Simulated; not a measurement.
# Emission and its phonon sideband, S = 8.5

A model of a colour centre with displaced harmonic modes; the modes are chosen for illustration and stand for no material. The left panel shows two vibrations and how strongly an electronic transition excites each, the right one the spectrum that follows at 600 K. The transition without any vibration lies at 0.859 eV (dashed).

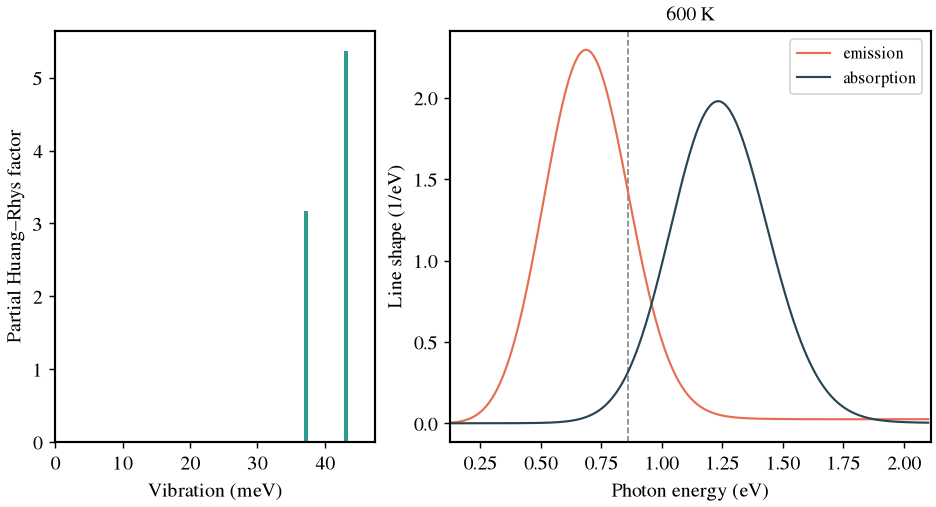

The Huang–Rhys factors add up to 8.54, the mean number of quanta that the transition leaves behind at low temperature. The mode at 43.2 meV carries the largest part of the relaxation energy, which is 0.35 eV in all. At absolute zero the zero-phonon line has a share exp(−8.54) = 0.00020 of the line shape, before the factor of the photon energy that emission and absorption add, so the spectrum is all sideband. Emission peaks at 0.688 eV and absorption at 1.232 eV, on either side of the zero-phonon line.

Values given without a source come from calculations.

The run (sum-sidebands (post-processing)) took 0.48 s on 1 thread of Arm Neoverse N1, shared host.
